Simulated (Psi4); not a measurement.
# CH3N (methanimine): levels of theory compared

Wanted: a comparison of 5 runs (SCS-OMP2/6-31G, OMP2/pcseg-1, LCCSD/aug-pcseg-1, CCSD(T)/6-31G*) of CH3N (methanimine). 

Program for the calculation: Psi4 1.11.

### 1 The system as given

CH3N: 5 atoms, total charge 0, spin state singlet. SMILES: `C=N`. Geometry: relaxed at PBE0-D4/def2-TZVP.

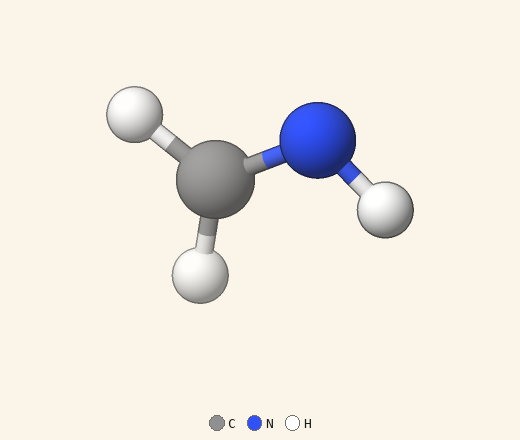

The structure, seen from a chosen angle (carbon grey, nitrogen blue, hydrogen white).

### 2 The energy at SCS-OMP2/6-31G (run 1)

The input, job.dat:

```
memory 1600 mb

molecule {
  0 1
  C     -0.037200    -0.386500     0.038000
  N      0.623200     0.654300    -0.225900
  H     -1.090200    -0.400600     0.342700
  H      0.457500    -1.356900    -0.036200
  H      0.046700     1.489800    -0.118600
  units angstrom
  symmetry c1
}

set reference rhf
set scf_type direct
set mp2_type conv

energy_value, wavefunction = energy('scs-omp2/6-31G', return_wfn=True)
```

Started as:

```console
psi4 job.dat job.out -n 1
```

job.out:

```text
[...]
  Running in c1 symmetry.
[...]
  Nuclear repulsion =   33.051917185351492
[...]
  Multiplicity = 1
[...]
  Nalpha       = 8
  Nbeta        = 8
[...]
    Number of basis functions: 24
[...]
   @DF-RHF iter   1:   -93.92371421306508   -5.85698e-01   1.33767e-02 ADIIS/DIIS
[...]
   @RHF iter  16:   -93.98013958431243   -1.16529e-12   6.25958e-09 DIIS
[...]
    Orbital Energies [Eh]
    ---------------------
    Doubly Occupied:
       1A    -15.577644     2A    -11.289990     3A     -1.233047
       4A     -0.845608     5A     -0.690495     6A     -0.605088
       7A     -0.451796     8A     -0.418468
[...]
  @RHF Final Energy:   -93.98013958431243
   => Energetics <=
    Nuclear Repulsion Energy =             33.0519171853514919
    One-Electron Energy =                -191.8398424937726929
    Two-Electron Energy =                  64.8077857241087685
    Total Energy =                        -93.9801395843124254
[...]
 Multipole Moments:
 ------------------------------------------------------------------------------------
     Multipole            Electronic (a.u.)      Nuclear  (a.u.)        Total (a.u.)
 ------------------------------------------------------------------------------------
 L = 1.  Multiply by 2.5417464519 to convert [e a0] to [Debye]
 Dipole X            :          0.3607318           -1.2954626           -0.9347308
 Dipole Y            :          0.4923710           -0.6646495           -0.1722785
 Dipole Z            :         -0.1387838            0.4205186            0.2817348
 Magnitude           :                                                    0.9913507
[...]
	SCS-MP2 Total Energy (a.u.)        :   -94.18548817849768
	SOS-MP2 Total Energy (a.u.)        :   -94.18599294429440
[...]
	MP2 Total Energy (a.u.)            :   -94.18720163412250
[...]
	SCS-OMP2 Total Energy (a.u.)       :   -94.18792519956352
	SOS-OMP2 Total Energy (a.u.)       :   -94.17205477180178
[...]
	OMP2 Total Energy (a.u.)           :   -94.18720125112124
[...]
```

It took 3.3 s on 1 thread of Intel Xeon Platinum 8488C (Sapphire Rapids), shared host; peak memory 0.19 GiB.

### 3 A single-point energy at OMP2/pcseg-1 (DKH3, density fitting, density fitting for correlation) (run 2)

The input, job.py:

```python
import psi4

psi4.set_memory(1600000000)
psi4.set_num_threads(1)
psi4.core.set_output_file('ch3n.out', False)

m = psi4.geometry("""
0 1
C     -0.07029781    -0.73037915     0.07180959
N      1.17767732     1.23644780    -0.42688913
H     -2.06017942    -0.75702429     0.64760914
H      0.86454970    -2.56416938    -0.06840809
H      0.08825021     2.81531398    -0.22412152
units bohr
symmetry c1
no_reorient
no_com
""")

psi4.set_options({
    'basis': 'pcseg-1',
    'reference': 'rhf',
    'scf_type': 'df',
    'mp2_type': 'df',
    'relativistic': 'dkh',
    'dkh_order': 3,
})

e = psi4.energy("omp2", molecule=m)
print('E =', round(e, 9))
```

Started as:

```console
python job.py
```

ch3n.out:

```text
[...]
  Running in c1 symmetry.
[...]
  Nuclear repulsion =   33.051917221447297
[...]
  Multiplicity = 1
[...]
  Nalpha       = 8
  Nbeta        = 8
[...]
    Number of basis functions: 43
[...]
   @DF-RHF iter   1:   -93.98700056744238   -6.55257e-01   8.03941e-03 ADIIS/DIIS
[...]
   @DF-RHF iter  11:   -94.05164928225486   -6.96332e-12   6.52590e-09 DIIS
[...]
    Orbital Energies [Eh]
    ---------------------
    Doubly Occupied:
       1A    -15.562477     2A    -11.283153     3A     -1.218552
       4A     -0.844911     5A     -0.688322     6A     -0.606465
       7A     -0.451802     8A     -0.430269
[...]
  @DF-RHF Final Energy:   -94.05164928225486
   => Energetics <=
    Nuclear Repulsion Energy =             33.0519172214472974
    One-Electron Energy =                -192.0352293458593635
    Two-Electron Energy =                  64.9316628421572091
    Total Energy =                        -94.0516492822548571
[...]
 Multipole Moments:
 ------------------------------------------------------------------------------------
     Multipole            Electronic (a.u.)      Nuclear  (a.u.)        Total (a.u.)
 ------------------------------------------------------------------------------------
 L = 1.  Multiply by 2.5417464519 to convert [e a0] to [Debye]
 Dipole X            :         -7.5728053            6.7145749           -0.8582305
 Dipole Y            :         -3.9997187            3.7669800           -0.2327387
 Dipole Z            :          2.4662246           -2.2022868            0.2639377
 Magnitude           :                                                    0.9275721
[...]
	Warning: cc_lambda option is changed to TRUE
	For this residual convergence, default PCG convergence is:     1.00e-07
[...]
	DF-MP2 Total Energy (a.u.)         :   -94.35928196105216
[...]
	DF-MP2 Total Energy (a.u.)         :   -94.36294581528180
[...]
	DF-OMP2 Total Energy (a.u.)        :   -94.36294581512213
[...]
```

On the terminal:

```text
E = -94.362945815
```

Run time: 3.6 s. Hardware: 1 thread of Intel Xeon Platinum 8488C (Sapphire Rapids), shared host; peak memory 0.2 GiB.

Runs 3 to 4 aren't shown in full; the table further down has their settings and results.

### 4 A single-point energy at CCSD(T)/6-31G(d) (spherical functions) (run 5)

The input, job.dat:

```
memory 1600 mb

molecule m {
  C     -0.037200    -0.386500     0.038000
  N      0.623200     0.654300    -0.225900
  H     -1.090200    -0.400600     0.342700
  H      0.457500    -1.356900    -0.036200
  H      0.046700     1.489800    -0.118600
  units angstrom
  symmetry c1
  no_reorient
  no_com
}

set globals {
  basis           6-31G*
  reference       rhf
  puream          true
  e_convergence   1e-09
  d_convergence   1e-08
  scf_type        pk
  num_frozen_docc 2
}

energy('ccsd(t)')
```

Started as:

```console
psi4 -i job.dat -o job.out -n 1
```

job.out:

```text
[...]
  Running in c1 symmetry.
[...]
  Nuclear repulsion =   33.051917185351492
[...]
  Multiplicity = 1
[...]
  Nalpha       = 8
  Nbeta        = 8
[...]
    Number of basis functions: 34
[...]
   @RHF iter   1:   -93.96941828169001   -6.31325e-01   9.69028e-03 ADIIS/DIIS
[...]
   @RHF iter  11:   -94.02732029637686   -5.49960e-12   8.14966e-09 DIIS
[...]
    Orbital Energies [Eh]
    ---------------------
    Doubly Occupied:
       1A    -15.564382     2A    -11.279937     3A     -1.210419
       4A     -0.840285     5A     -0.683159     6A     -0.601486
       7A     -0.448019     8A     -0.424483
[...]
  @RHF Final Energy:   -94.02732029637686
   => Energetics <=
    Nuclear Repulsion Energy =             33.0519171853514919
    One-Electron Energy =                -192.0541379644782296
    Two-Electron Energy =                  64.9749004827498737
    Total Energy =                        -94.0273202963768568
[...]
 Multipole Moments:
 ------------------------------------------------------------------------------------
     Multipole            Electronic (a.u.)      Nuclear  (a.u.)        Total (a.u.)
 ------------------------------------------------------------------------------------
 L = 1.  Multiply by 2.5417464519 to convert [e a0] to [Debye]
 Dipole X            :         -7.5433699            6.7145749           -0.8287950
 Dipole Y            :         -3.9573847            3.7669801           -0.1904047
 Dipole Z            :          2.4547477           -2.2022868            0.2524608
 Magnitude           :                                                    0.8870691
[...]
      * MP2 total energy                      =  -94.310581452698528
[...]
      * CCSD total energy                     =  -94.332625457223216
[...]
      * CCSD(T) total energy                  =  -94.341936642408839
[...]
```

Wall time 5.4 s (1 thread of Intel Xeon Platinum 8488C (Sapphire Rapids), shared host); peak memory 0.2 GiB.

### 5 The series

```tsv
run	level	integrals	fitting correlation	integral approximation	energy (Eh)	HOMO energy (eV)	LUMO energy (eV)	HOMO–LUMO gap (eV)	wall time
1	SCS-OMP2/6-31G	direct	none	none	-94.187925	-11.39	4.27	15.65	3.3 s
2	OMP2/pcseg-1 (DKH3, density fitting, density fitting for correlation)	df	density fitting	program's default	-94.362946	-11.71	4.02	15.73	3.6 s
3	OMP2/pcseg-1 (density fitting, density fitting for correlation)	df	density fitting	program's default	-94.319970	-11.71	4.02	15.73	3.6 s
4	LCCSD/aug-pcseg-1	pk	none	none	-94.368997	-11.74	0.80	12.54	8.7 s
5	CCSD(T)/6-31G* (spherical functions)	pk	none	none	-94.341937	-11.55	4.52	16.07	5.4 s
```

### 6 Summary of results

| quantity | value |
| --- | --- |
| run 5: total energy | -94.34194 Eh |
| run 5: HOMO energy (Hartree–Fock orbitals) | -11.55 eV |
| run 5: LUMO energy (Hartree–Fock orbitals) | 4.52 eV |
| run 5: HOMO–LUMO gap (Hartree–Fock orbitals) | 16.07 eV |
| run 5: correlation energy (2 core orbitals frozen) | -314.6 mEh |
| run 5: (T) correction | -9.31 mEh |
| run 5: T1 diagnostic | 0.012 |

All runs together took 25 s, the longest 8.7 s.
